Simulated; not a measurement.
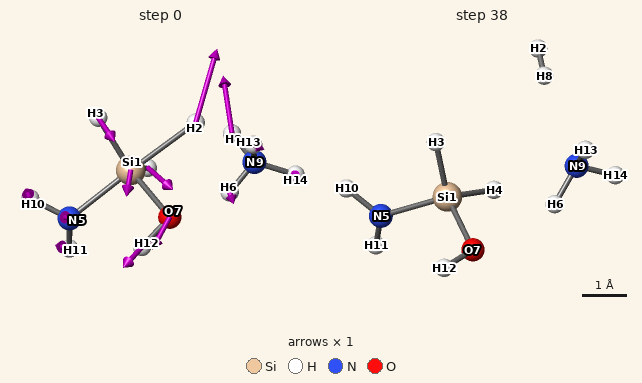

The structure of SiN2H10O (started from a transition state, displaced along its imaginary mode) before (left) and after (right) a relaxation, at one scale. The purple arrows give the displacements, at their true length.

A ball-and-stick model, seen at a tilt.

The calculation used RKS PBE0-D4/def2-TZVP. (force threshold 0.005 eV/Å; at most 200 steps)

Question: Summarise the run.

Answer: After 37 accepted moves (38 points after the start) the energy has fallen by 204.2 kJ/mol. Largest force component: 8.3 eV/Å at the start, 0.0049 eV/Å at the end. The line search rejected the trial step at point 3 of the run, counted from 0. H2 moves most after the best rigid fit: 1.78 Å. Largest moves by element: H 1.78 Å, O 0.88 Å, Si 0.67 Å, N 0.45 Å. Among the contacts that change: Si1–H2 1.857 → 3.983 Å, H8–N9 1.136 → 2.603 Å, H2–H8 1.176 → 0.750 Å, H6–N9 0.895 → 1.014 Å. New bonds form, among them: H2–H8 (1.18 → 0.75 Å). Bonds break, among them: H8–N9 (1.14 → 2.60 Å). Among the angles between lasting bonds that change: N5–Si1–O7 91.7° → 110.7°, H4–Si1–O7 116.9° → 103.2°, H3–Si1–O7 123.4° → 112.3°.

The PBE0-D4/def2-TZVP run behind this (14 atoms in its input) took 44 s of wall time on 8 threads of Arm Neoverse V2. Launch command: `dft run in.yaml --threads 8 --pin off --events-out ev --progress --plain --max-ram 19148MiB`. The host was shared, and the program was a development build.
